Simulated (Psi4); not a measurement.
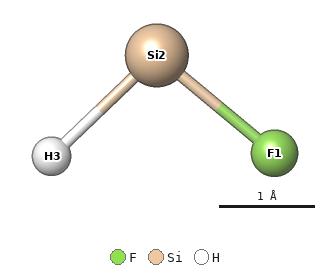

Figure 1. The structure (ball-and-stick view, seen on its broad side; atoms are numbered from 1 in the order of the input). Bond lengths as drawn: F–Si 1.61 Å and H–Si 1.54 Å.

**Run report: SiHF, single-point calculation**

- system: SiHF, SMILES F[SiH]
- method: MP2-F12/aug-cc-pVDZ, RHF (Psi4 1.11)

The geometry comes from this level: PBE0-D4/def2-TZVP.

### The input (run.py)
```python
import psi4

psi4.set_memory(1600000000)
psi4.set_num_threads(1)
psi4.set_output_file('psi4.out', False)

with open('fhsi.xyz') as f:
    atoms = ''.join(f.readlines()[2:])
molecule = psi4.geometry('0 1\n' + atoms + '')

options = {'basis': 'aug-cc-pVDZ', 'scf_type': 'df', 'freeze_core': True}
psi4.set_options(options)

E = psi4.energy('mp2-f12')
print(f'mp2-f12 energy: {E:.10f} Eh')
```

### File fhsi.xyz
```
3
FHSi
F     -1.090200     0.024400    -0.602300
Si     0.186800     0.629400     0.173800
H      0.892400    -0.718600     0.415300
```

Hardware: 1 thread of Intel Xeon (Granite Rapids), 64 GiB of memory available, shared host.

Command:
```bash
python run.py
```

### The program's output
```
Psi4 1.11 release

   => Loading Basis Set <=

    Name: AUG-CC-PVDZ
    Role: ORBITAL
    Keyword: BASIS

         ---------------------------------------------------------
                                   SCF
                              RHF Reference
                        1 Threads,   1525 MiB Core
         ---------------------------------------------------------

  ==> Geometry <==

    Molecular point group: cs
    Full point group: Cs

    Geometry (in Angstrom), charge = 0, multiplicity = 1:

       Center              X                  Y                   Z               Mass
    ------------   -----------------  -----------------  -----------------  -----------------
         F           -0.917392321951    -0.338738130443     0.000000000000    18.998403162730
         SI           0.575788968472     0.269122745029     0.000000000000    27.976926534650
         H            1.309933250498    -1.085251569246     0.000000000000     1.007825032230

  Running in cs symmetry.

  Rotational constants: A =      7.46574  B =      0.55951  C =      0.52051 [cm^-1]
  Rotational constants: A = 223817.26875  B =  16773.80353  C =  15604.34832 [MHz]
  Nuclear repulsion =   48.194575348987868

  Charge       = 0
  Multiplicity = 1
  Electrons    = 24
  Nalpha       = 12
  Nbeta        = 12

  ==> Algorithm <==

  SCF Algorithm Type is DF.
  DIIS enabled.
  MOM disabled.
  Fractional occupation disabled.
  Guess Type is SAD.
  Energy threshold   = 1.00e-08
  Density threshold  = 1.00e-08
  Integral threshold = 1.00e-12

  ==> Primary Basis <==

  Basis Set: AUG-CC-PVDZ
    Blend: AUG-CC-PVDZ
    Number of shells: 25
    Number of basis functions: 59
    Number of Cartesian functions: 63
    Spherical Harmonics?: true
    Max angular momentum: 2

   => Loading Basis Set <=

    Name: (AUG-CC-PVDZ AUX)
    Role: RIFIT
    Keyword: DF_BASIS_F12

  ==> Integral Setup <==

  DFHelper Memory: AOs need 0.006 GiB; user supplied 1.118 GiB.
  SCF_SUBTYPE=INCORE selected. In-core MEM_DF algorithm will be used.
  Using in-core AOs.

  ==> MemDFJK: Density-Fitted J/K Matrices <==

    J tasked:                   Yes
    K tasked:                   Yes
    wK tasked:                   No
    Memory [MiB]:              1144
    Algorithm:                 Core
    Schwarz Cutoff:           1E-12
    Mask sparsity (%):       0.0000
    Fitting Condition:        1E-10

   => Auxiliary Basis Set <=

  Basis Set: (AUG-CC-PVDZ AUX)
    Blend: AUG-CC-PVDZ-RI
    Number of shells: 59
    Number of basis functions: 187
    Number of Cartesian functions: 221
    Spherical Harmonics?: true
    Max angular momentum: 3

  Minimum eigenvalue in the overlap matrix is 1.1147908974E-03.
  Reciprocal condition number of the overlap matrix is 2.1547361399E-04.
    Using symmetric orthogonalization.

  ==> Pre-Iterations <==

  SCF Guess: Superposition of Atomic Densities via on-the-fly atomic UHF (no occupation information).

   -------------------------
    Irrep   Nso     Nmo
   -------------------------
     A'        42      42
     A"        17      17
   -------------------------
    Total      59      59
   -------------------------

  ==> Iterations <==

                           Total Energy        Delta E     RMS |[F,P]|

   @DF-RHF iter SAD:  -388.20263472820426   -3.88203e+02   0.00000e+00
   @DF-RHF iter   1:  -388.92922736420178   -7.26593e-01   6.69186e-03 ADIIS/DIIS
   @DF-RHF iter   2:  -388.95087718707305   -2.16498e-02   4.64445e-03 ADIIS/DIIS
   @DF-RHF iter   3:  -388.96458673212720   -1.37095e-02   3.54303e-04 ADIIS/DIIS
   @DF-RHF iter   4:  -388.96483623408039   -2.49502e-04   4.58810e-05 DIIS
   @DF-RHF iter   5:  -388.96484346272536   -7.22864e-06   1.24605e-05 DIIS
   @DF-RHF iter   6:  -388.96484407834390   -6.15619e-07   2.47657e-06 DIIS
   @DF-RHF iter   7:  -388.96484410165914   -2.33152e-08   5.24353e-07 DIIS
   @DF-RHF iter   8:  -388.96484410254266   -8.83517e-10   9.09960e-08 DIIS
   @DF-RHF iter   9:  -388.96484410256733   -2.46700e-11   1.71495e-08 DIIS
   @DF-RHF iter  10:  -388.96484410256795   -6.25278e-13   5.24984e-09 DIIS
  Energy and wave function converged.

  ==> Post-Iterations <==

    Orbital Energies [Eh]
    ---------------------

    Doubly Occupied:

       1Ap   -68.862180     2Ap   -26.307016     3Ap    -6.194269
       1App   -4.294901     4Ap    -4.294686     5Ap    -4.291900
       6Ap    -1.596284     7Ap    -0.763381     8Ap    -0.674687
       2App   -0.658855     9Ap    -0.566037    10Ap    -0.352152

    Virtual:

       3App    0.006394    11Ap     0.050646    12Ap     0.051981
      13Ap     0.069139     4App    0.091579    14Ap     0.123217
      15Ap     0.159200    16Ap     0.201648     5App    0.210731
      17Ap     0.226605    18Ap     0.260371     6App    0.262283
      19Ap     0.325911     7App    0.326605    20Ap     0.354255
      21Ap     0.375131    22Ap     0.386723     8App    0.456440
      23Ap     0.480516    24Ap     0.515329     9App    0.550227
      25Ap     0.594732    26Ap     0.649734    10App    0.692388
      11App    0.725977    27Ap     0.738928    28Ap     0.789043
      29Ap     0.906884    30Ap     0.997259    31Ap     1.190399
      12App    1.357917    32Ap     1.423860    13App    1.547928
      33Ap     1.562504    34Ap     1.592946    35Ap     1.756087
      14App    1.769138    15App    1.926579    36Ap     1.997765
      37Ap     2.179660    38Ap     2.218360    39Ap     3.000606
      16App    4.864815    40Ap     4.885980    17App    4.969543
      41Ap     4.993825    42Ap     5.076837

    Final Occupation by Irrep:
             Ap   App
    DOCC [    10,    2 ]
    NA   [    10,    2 ]
    NB   [    10,    2 ]

  @DF-RHF Final Energy:  -388.96484410256795

   => Energetics <=

    Nuclear Repulsion Energy =             48.1945753489878683
    One-Electron Energy =                -636.6061430568780679
    Two-Electron Energy =                 199.4467236053222337
    Total Energy =                       -388.9648441025679517

Computation Completed

Properties will be evaluated at   0.000000,   0.000000,   0.000000 [a0]

Properties computed using the SCF density matrix

 Multipole Moments:

 ------------------------------------------------------------------------------------
     Multipole            Electronic (a.u.)      Nuclear  (a.u.)        Total (a.u.)
 ------------------------------------------------------------------------------------

 L = 1.  Multiply by 2.5417464519 to convert [e a0] to [Debye]
 Dipole X            :         -1.6567789            2.1060013            0.4492225
 Dipole Y            :          0.7269234           -0.6919729            0.0349504
 Dipole Z            :          0.0000000            0.0000000            0.0000000
 Magnitude           :                                                    0.4505800

 ------------------------------------------------------------------------------------

	total time  =          1 seconds =       0.02 minutes

  A requested method does not make use of molecular symmetry: further calculations in C1 point group.

  //>>>>>>>>>>>>>>>>>>>>>>>>>>>>>>>>>>>//
  //               DFMP2               //
  //<<<<<<<<<<<<<<<<<<<<<<<<<<<<<<<<<<<//

   => Loading Basis Set <=

    Name: (AUG-CC-PVDZ AUX)
    Role: RIFIT
    Keyword: DF_BASIS_F12

	 --------------------------------------------------------
	                          DF-MP2
	      2nd-Order Density-Fitted Moller-Plesset Theory
	              RMP2 Wavefunction,   1 Threads

	 --------------------------------------------------------

   => Auxiliary Basis Set <=

  Basis Set: (AUG-CC-PVDZ AUX)
    Blend: AUG-CC-PVDZ-RI
    Number of shells: 59
    Number of basis functions: 187
    Number of Cartesian functions: 221
    Spherical Harmonics?: true
    Max angular momentum: 3

	 --------------------------------------------------------
	                 NBF =    59, NAUX =   187
	 --------------------------------------------------------
	   CLASS    FOCC     OCC    AOCC    AVIR     VIR    FVIR
	   PAIRS       6      12       6      47      47       0
	 --------------------------------------------------------

	-----------------------------------------------------------
	 ==================> DF-MP2 Energies <====================
	-----------------------------------------------------------
	 Reference Energy          =    -388.9648441025679517 [Eh]
	 Singles Energy            =      -0.0000000000000000 [Eh]
	 Same-Spin Energy          =      -0.0704545563074286 [Eh]
	 Opposite-Spin Energy      =      -0.2214206409440712 [Eh]
	 Correlation Energy        =      -0.2918751972514998 [Eh]
	 Total Energy              =    -389.2567192998194514 [Eh]
	-----------------------------------------------------------
	 ================> DF-SCS-MP2 Energies <==================
	-----------------------------------------------------------
	 SCS Same-Spin Scale       =       0.3333333333333333 [-]
	 SCS Opposite-Spin Scale   =       1.2000000000000000 [-]
	 SCS Same-Spin Energy      =      -0.0234848521024762 [Eh]
	 SCS Opposite-Spin Energy  =      -0.2657047691328855 [Eh]
	 SCS Correlation Energy    =      -0.2891896212353617 [Eh]
	 SCS Total Energy          =    -389.2540337238033317 [Eh]
	-----------------------------------------------------------

	total time  =          0 seconds =       0.00 minutes

  //>>>>>>>>>>>>>>>>>>>>>>>>>>>>>>>>>>>//
  //              MP2-F12              //
  //<<<<<<<<<<<<<<<<<<<<<<<<<<<<<<<<<<<//

 -----------------------------------------------------------
                      DF-MP2-F12/3C(FIX)
             Density-Fitted Explicitly Correlated
               2nd Order Moeller-Plesset Theory
                RMP2 Wavefunction,  1 Threads

 -----------------------------------------------------------

 Using DF INCORE algorithm

 ===> Forming the OBS and CABS <===

  Orbital Basis Set (OBS)
  Basis Set: AUG-CC-PVDZ
    Blend: AUG-CC-PVDZ
    Number of shells: 25
    Number of basis functions: 59
    Number of Cartesian functions: 63
    Spherical Harmonics?: true
    Max angular momentum: 2

  Complementary Auxiliary Basis Set (CABS)
    Orthogonalizing basis for space RIBS.
    0 linear dependencies will be 'removed'.
    Projecting out 'ALL' from 'RIBS' to obtain space 'CABS'
    0 linear dependencies will be 'removed'.
        Orbital space before projecting out:    (n = 1): 220
        Orbital space after projecting out:     (n = 1): 161

  Basis Set: CABS
    Blend: AUG-CC-PVDZ + AUG-CC-PVDZ-OPTRI
    Number of shells: 68
    Number of basis functions: 220
    Number of Cartesian functions: 264
    Spherical Harmonics?: true
    Max angular momentum: 4

  Auxiliary Basis Set
  Basis Set: (AUG-CC-PVDZ AUX)
    Blend: AUG-CC-PVDZ-RI
    Number of shells: 59
    Number of basis functions: 187
    Number of Cartesian functions: 221
    Spherical Harmonics?: true
    Max angular momentum: 3

  Frozen Core Orbitals:   6

  ----------------------------------------
      NOCC   NOBS   NCABS    NRI   NAUX
  ----------------------------------------
        12     59     161    220    187
  ----------------------------------------

 ===> Forming the Integrals <===
 No screening will be used to compute integrals
   Fock Matrix
   One-Electron Integrals
     Forming J
     Forming K

 ===> Forming the F12 Intermediate Tensors <===
   [J_AB]^(-1)
   V Intermediate
   X Intermediate
   C Intermediate
   B Intermediate

 ===> Computing F12/3C(FIX) Energy Correction <===

  i   j  |     E_F12(Singlet)     E_F12(Triplet)            E_F12
 ----------------------------------------------------------------------
  7   7  |    -0.003486426855     0.000000000000      -0.003486426855
  7   8  |    -0.007043512840    -0.001934323068      -0.008977835908
  7   9  |    -0.008200080521    -0.002713546531      -0.010913627052
  7  10  |    -0.008547379161    -0.002812103226      -0.011359482387
  7  11  |    -0.002220138130    -0.000687020666      -0.002907158796
  7  12  |    -0.000557069324    -0.000291257696      -0.000848327019
  8   8  |    -0.004747527263     0.000000000000      -0.004747527263
  8   9  |    -0.003972188335    -0.003384150167      -0.007356338502
  8  10  |    -0.003969464896    -0.003519945296      -0.007489410192
  8  11  |    -0.003273173071    -0.000538858897      -0.003812031968
  8  12  |    -0.001434570452    -0.000608511690      -0.002043082142
  9   9  |    -0.006201044053     0.000000000000      -0.006201044053
  9  10  |    -0.004520293507    -0.004396212965      -0.008916506471
  9  11  |    -0.001883469400    -0.001081345759      -0.002964815158
  9  12  |    -0.001107122888    -0.000345287923      -0.001452410811
 10  10  |    -0.006651931164     0.000000000000      -0.006651931164
 10  11  |    -0.001230180095    -0.001224487014      -0.002454667109
 10  12  |    -0.000491376027    -0.000520765451      -0.001012141478
 11  11  |    -0.003968655804     0.000000000000      -0.003968655804
 11  12  |    -0.003793286581    -0.000767414595      -0.004560701176
 12  12  |    -0.004689253186     0.000000000000      -0.004689253186

 ===> DF-MP2-F12/3C(FIX) Energies <===

     RHF Reference Energy:              -388.964844102568
     CABS Singles Correction:            -0.024678374818
     CABS-corrected Reference Energy:   -388.989522477386
     MP2 Correlation Energy:             -0.291875197251
     F12/3C(FIX) Correction Energy:      -0.106813374497
     MP2-F12/3C(FIX) Correlation Energy: -0.398688571748
  Total DF-MP2-F12/3C(FIX) Energy:      -389.388211049134

	total time  =          2 seconds =       0.03 minutes
```

### Standard output
```
mp2-f12 energy: -389.3882110491 Eh
```

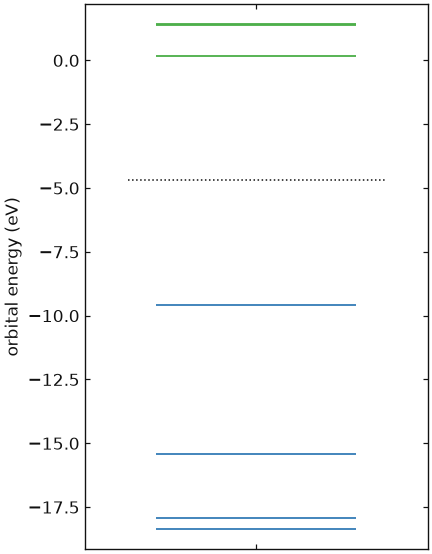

Figure 2. Orbital energies near the frontier (SCF reference); the dotted line parts filled from empty levels, and levels within 0.02 eV of each other stand side by side. Highest filled −9.58 eV, lowest empty 0.17 eV, 9.75 eV apart.

### Key numbers

| quantity | value |
| --- | --- |
| outcome | converged |
| total energy | −389.388211 hartree |
| SCF energy | −388.964844 hartree |
| MP2 energy | −389.256719 hartree |
| correlation energy | −0.398689 hartree |
| basis functions | 59 |
| HOMO of the SCF reference | −9.58 eV |
| LUMO of the SCF reference | 0.17 eV |
| wall time | 3.9 s |
| peak memory | 0.55 GiB |
